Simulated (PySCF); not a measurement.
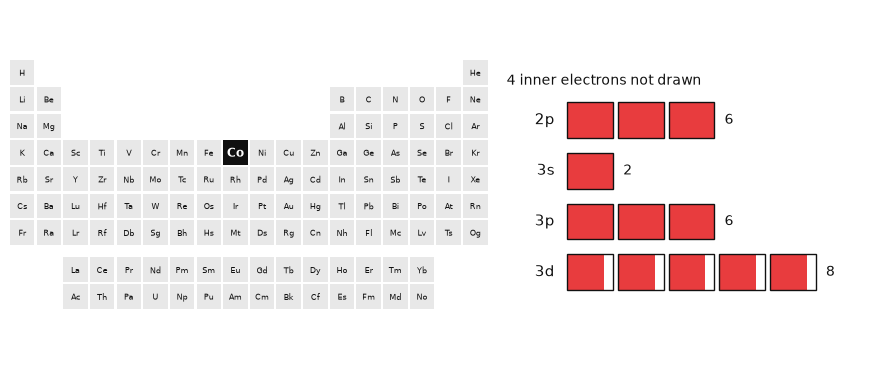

**Figure 1.** Left, the place of cobalt in the periodic table; right, the outer shells of the nominal configuration: a box for each of the 2l + 1 orbitals, shaded by the share of the shell that is filled, with the electron count at the right.

Atomic calculation, with input and output: Co⁺

System: Co⁺, configuration 1s2 2s2 2p6 3s2 3p6 3d8, multiplicity 3.
Method: unrestricted r2SCAN, ANO-RCC-VTZP, spin-free X2C-1e, Gaussian nucleus (PySCF).

## The input
```python
from pyscf import gto, scf, dft, mp, cc
import basis_set_exchange as bse
mol = gto.M(atom="Co 0 0 0", charge=1, spin=2, symmetry="D2h",
            basis=gto.basis.parse(bse.get_basis("ANO-RCC-VTZP", elements=["Co"], fmt="nwchem")),
            nucmod="G")
mf = dft.UKS(mol, xc="R2SCAN").sfx2c1e()
mf.irrep_nelec = {'Ag': (5, 3), 'B1g': (1, 1), 'B2g': (1, 1), 'B3g': (1, 1), 'B1u': (2, 2), 'B2u': (2, 2), 'B3u': (2, 2)}
mf.kernel()
```

The script is an equivalent of what the driver set up; the driver started from orbitals of its own, so the log can be shorter than this script's would be, and it computed the properties (radii, ⟨L²⟩, response) afterwards. It held the occupations shell by shell, which the script's counts by irreducible representation don't always enforce.

## The program's output (extracts)
```
damping factor = 0
level_shift factor = 0
DIIS = <class 'pyscf.scf.diis.CDIIS'>
diis_start_cycle = 1
diis_space = 10
diis_damp = 0
SCF conv_tol = 1e-09
SCF conv_tol_grad = None
number electrons alpha = 14  beta = 12
XC functionals = R2SCAN
    J. W. Furness, A. D. Kaplan, J. Ning, J. P. Perdew, and J. Sun.,  J. Phys. Chem. Lett. 11, 8208-8215 (2020)
    J. W. Furness, A. D. Kaplan, J. Ning, J. P. Perdew, and J. Sun.,  J. Phys. Chem. Lett. 11, 9248-9248 (2020)
    J. W. Furness, A. D. Kaplan, J. Ning, J. P. Perdew, and J. Sun.,  J. Phys. Chem. Lett. 11, 8208-8215 (2020)
    J. W. Furness, A. D. Kaplan, J. Ning, J. P. Perdew, and J. Sun.,  J. Phys. Chem. Lett. 11, 9248-9248 (2020)
cycle= 1 E= -1392.91995635323  delta_E= -0.00473  |g|= 0.0829  |ddm|= 0.0915
cycle= 2 E= -1392.9159324684  delta_E= 0.00402  |g|= 0.17  |ddm|= 0.0799
cycle= 3 E= -1392.92125063988  delta_E= -0.00532  |g|= 0.00142  |ddm|= 0.053
cycle= 4 E= -1392.921251518  delta_E= -8.78e-07  |g|= 0.000402  |ddm|= 0.00115
cycle= 5 E= -1392.92125156072  delta_E= -4.27e-08  |g|= 7.63e-05  |ddm|= 0.000228
cycle= 6 E= -1392.92125156199  delta_E= -1.27e-09  |g|= 7.15e-07  |ddm|= 2.99e-05
cycle= 7 E= -1392.92125156199  delta_E=    0  |g|= 1.28e-07  |ddm|= 5.07e-07
converged SCF energy = -1392.92125156199  <S^2> = 2.0012424  2S+1 = 3.0008281
```

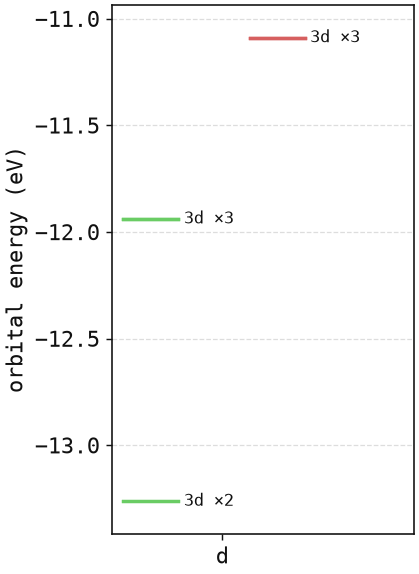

**Figure 2.** Orbital energies of the mean field, from the top down to −13.3 eV, by angular momentum, α spin at the left of each column and β at the right; ×n counts the orbitals under one label. The highest filled orbital is 3d β at −11.1 eV, the lowest empty one s α at −10.6 eV.

## Summary

- outcome: converged
- total energy: −1392.9213 hartree
- ⟨S²⟩: 2.001
- ⟨L²⟩: 12.02
- SCF iterations: 7
- hardware: 1 CPU thread, shared host
- CPU time: 3.8 s (integrals apart)
